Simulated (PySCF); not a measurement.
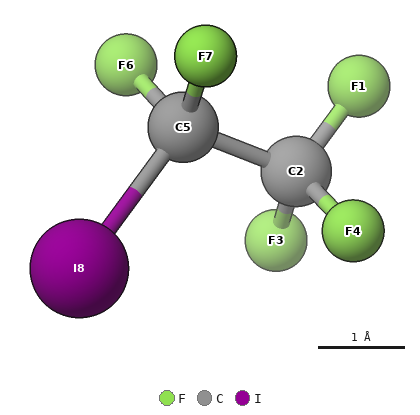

Fig. 1: The structure as given in the input (ball-and-stick view, seen at a tilt; atoms are numbered from 1 in the order of the input).

# Geometry relaxation, with input and output: C₂F₅I

The run: geometry relaxation of C₂F₅I (Perfluoroethyl Iodide), SMILES FC(F)(F)C(F)(F)I. Method and program: PBE0-D3(BJ)/def2-SVP geometry optimisation, gas phase (PySCF 2.14.0).

The input:
```
{"job": {"xc": "PBE0", "basis": "def2-SVP", "d3": "d3bj", "grid": 1, "maxiter": 30, "shake": 0.01, "kind": "geom"}, "charge": 0, "multiplicity": 1}
F     -1.659740     0.503880     0.545890
C     -0.772150    -0.052890    -0.232860
F     -1.086960    -1.342360    -0.337130
F     -0.819950     0.490580    -1.447790
C      0.649270     0.131670     0.335430
F      0.707160    -0.379430     1.570780
F      0.933440     1.438860     0.456720
I      2.104070    -0.809450    -0.943500
```

The first line tells a small driver script what to run in PySCF; the rest is the geometry in Å.

Run on 1 CPU thread, shared host.

Command:
```bash
OMP_NUM_THREADS=1 python <driver script> task.json out
```

The program's output:
```
step   0  E = -872.14172343  max force = 0.016794
step   1  E = -872.14234547  max force = 0.022585
step   2  E = -872.14321483  max force = 0.007853
step   3  E = -872.14335736  max force = 0.001718
step   4  E = -872.14339498  max force = 0.001017
step   5  E = -872.14341891  max force = 0.001918
step   6  E = -872.14343367  max force = 0.001451
step   7  E = -872.14343978  max force = 0.000612
step   8  E = -872.14343972  max force = 0.000168
optimisation converged
```

Trajectory as extended XYZ (Å, eV, eV/Å), 9 frames, from step=0 to step=8:
```
8
Properties=species:S:1:pos:R:3:forces:R:3 step=0 energy=-23732.18510
F    -1.6597    0.5039    0.5459   -0.3607   0.6142   0.4245
C    -0.7722   -0.0529   -0.2329    0.1361  -0.5524  -0.7752
F    -1.0870   -1.3424   -0.3371    0.3234   0.1434   0.0337
F    -0.8199    0.4906   -1.4478   -0.1506   0.0314   0.3096
C     0.6493    0.1317    0.3354    0.4357   0.4345   0.8636
F     0.7072   -0.3794    1.5708   -0.1739  -0.1409  -0.4677
F     0.9334    1.4389    0.4567   -0.3591  -0.4650  -0.3834
I     2.1041   -0.8095   -0.9435    0.1492  -0.0652  -0.0051
8
Properties=species:S:1:pos:R:3:forces:R:3 step=1 energy=-23732.20203
F    -1.4854    0.5618    0.8581    0.0230  -0.0923  -0.2111
C    -0.7703   -0.2449    0.0687    0.4210   0.1909   1.1613
F    -0.7664   -1.4483    0.6056   -0.0127  -0.3263   0.1068
F    -1.3162   -0.2925   -1.1084   -0.3198   0.0086  -0.8554
C     0.6674    0.3303    0.0012   -0.3596   0.0001  -0.4242
F     1.1024    0.5566    1.2282    0.0406   0.0735   0.0925
F     0.5656    1.4767   -0.6655    0.2164   0.2207   0.1158
I     2.0503   -0.9623   -1.0443   -0.0088  -0.0753   0.0142
8
Properties=species:S:1:pos:R:3:forces:R:3 step=2 energy=-23732.22568
F    -1.5081    0.5513    0.8417    0.0874  -0.1679  -0.1384
C    -0.7691   -0.2503    0.0744    0.0605   0.2014   0.4038
F    -0.7566   -1.4594    0.6129    0.0063   0.1034  -0.0468
F    -1.3039   -0.3051   -1.1248   -0.0855  -0.0587  -0.2377
C     0.6602    0.3432   -0.0015   -0.0330   0.0845  -0.1955
F     1.0983    0.5608    1.2280    0.0202  -0.0183   0.1476
F     0.5940    1.5072   -0.6461   -0.0463  -0.1216   0.0771
I     2.0329   -0.9703   -1.0411   -0.0096  -0.0227  -0.0101
8
Properties=species:S:1:pos:R:3:forces:R:3 step=3 energy=-23732.22956
F    -1.5171    0.5490    0.8309    0.0549  -0.0525  -0.0883
C    -0.7650   -0.2452    0.0764   -0.0741   0.0345   0.0823
F    -0.7463   -1.4507    0.6197   -0.0032   0.0304  -0.0091
F    -1.2930   -0.3159   -1.1329    0.0009  -0.0058  -0.0004
C     0.6600    0.3481    0.0003   -0.0015   0.0436  -0.0697
F     1.0986    0.5552    1.2348    0.0189  -0.0173   0.0260
F     0.5931    1.5140   -0.6357   -0.0025  -0.0620   0.0500
I     2.0171   -0.9769   -1.0499    0.0066   0.0289   0.0091
8
Properties=species:S:1:pos:R:3:forces:R:3 step=4 energy=-23732.23059
F    -1.5199    0.5538    0.8193    0.0029   0.0143  -0.0061
C    -0.7650   -0.2448    0.0775   -0.0523  -0.0090  -0.0407
F    -0.7481   -1.4457    0.6293    0.0039  -0.0018   0.0047
F    -1.2893   -0.3254   -1.1347    0.0248  -0.0061   0.0292
C     0.6601    0.3475    0.0007    0.0113  -0.0012  -0.0028
F     1.1022    0.5476    1.2364    0.0011  -0.0222   0.0045
F     0.5922    1.5153   -0.6272   -0.0041   0.0117   0.0090
I     2.0153   -0.9708   -1.0578    0.0124   0.0142   0.0022
8
Properties=species:S:1:pos:R:3:forces:R:3 step=5 energy=-23732.23124
F    -1.5220    0.5622    0.8071   -0.0372   0.0338   0.0278
C    -0.7661   -0.2446    0.0778    0.0204  -0.0276  -0.0986
F    -0.7497   -1.4396    0.6417   -0.0052  -0.0144   0.0128
F    -1.2848   -0.3381   -1.1362    0.0110  -0.0016   0.0363
C     0.6599    0.3465    0.0007    0.0074  -0.0266   0.0380
F     1.1044    0.5361    1.2380   -0.0038  -0.0139  -0.0139
F     0.5908    1.5186   -0.6176    0.0039   0.0374  -0.0042
I     2.0151   -0.9636   -1.0680    0.0035   0.0129   0.0017
8
Properties=species:S:1:pos:R:3:forces:R:3 step=6 energy=-23732.23164
F    -1.5256    0.5699    0.7946   -0.0378   0.0404   0.0341
C    -0.7666   -0.2445    0.0769    0.0342  -0.0287  -0.0746
F    -0.7517   -1.4330    0.6547    0.0033  -0.0184   0.0100
F    -1.2816   -0.3523   -1.1369    0.0083   0.0044   0.0115
C     0.6603    0.3458    0.0009   -0.0017  -0.0257   0.0436
F     1.1073    0.5244    1.2392   -0.0126  -0.0075  -0.0165
F     0.5915    1.5231   -0.6075    0.0026   0.0309  -0.0028
I     2.0139   -0.9560   -1.0784    0.0036   0.0046  -0.0053
8
Properties=species:S:1:pos:R:3:forces:R:3 step=7 energy=-23732.23180
F    -1.5285    0.5773    0.7838   -0.0210   0.0091   0.0141
C    -0.7667   -0.2446    0.0759    0.0315  -0.0125  -0.0257
F    -0.7515   -1.4274    0.6663   -0.0078  -0.0036  -0.0034
F    -1.2775   -0.3643   -1.1378   -0.0039   0.0013  -0.0007
C     0.6602    0.3451    0.0016   -0.0007  -0.0057   0.0263
F     1.1083    0.5145    1.2404   -0.0061  -0.0058  -0.0077
F     0.5918    1.5274   -0.5983    0.0053   0.0103   0.0008
I     2.0114   -0.9507   -1.0883    0.0029   0.0068  -0.0037
8
Properties=species:S:1:pos:R:3:forces:R:3 step=8 energy=-23732.23180
F    -1.5301    0.5786    0.7812   -0.0029   0.0019   0.0021
C    -0.7664   -0.2446    0.0755    0.0031  -0.0058  -0.0014
F    -0.7518   -1.4260    0.6690   -0.0003  -0.0027  -0.0057
F    -1.2768   -0.3676   -1.1379    0.0010   0.0051  -0.0074
C     0.6605    0.3452    0.0021   -0.0009   0.0014   0.0087
F     1.1088    0.5125    1.2408   -0.0047  -0.0065  -0.0014
F     0.5928    1.5287   -0.5961    0.0019  -0.0013   0.0061
I     2.0104   -0.9495   -1.0911    0.0029   0.0079  -0.0009
```

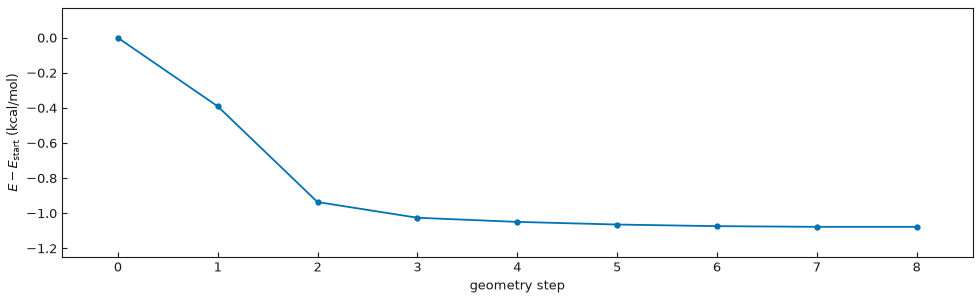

Fig. 2: Progress of the relaxation, step by step (steps are counted from 0).

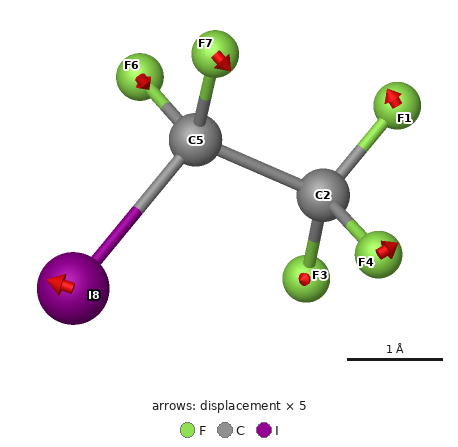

Fig. 3: The starting structure with the displacements as red arrows, magnified 5 times (ball-and-stick view, seen at a tilt). The two geometries are laid on each other by the best rigid fit. I8 moves most after the best rigid fit: 0.061 Å. By element the largest moves are I 0.061 Å, F 0.050 Å, C 0.011 Å. Among the contacts that change: F1–C2 1.305 → 1.326 Å, C5–I8 2.154 → 2.167 Å, C5–F6 1.338 → 1.328 Å, C2–F3 1.331 → 1.322 Å. Among the angles that change: F6–C5–F7 106.2° → 109.0°, F1–C2–C5 110.8° → 108.7°. The energy falls by 1.08 kcal/mol in 8 geometry steps. Largest force component: 0.86 eV/Å at the start, 0.0087 eV/Å at the end. (Atoms are counted from 1 in the order of the input.)

Summary:

```json
{"quantity": "outcome", "value": "converged"}
{"quantity": "total energy", "value": "−872.143440 hartree"}
{"quantity": "dipole moment", "value": "0.74 D"}
{"quantity": "point group", "value": "Cs"}
{"quantity": "wall time", "value": "58 s"}
{"quantity": "peak memory", "value": "0.53 GiB"}
```

Hardware used: one thread of Arm Neoverse V2. The machine was shared with other jobs.
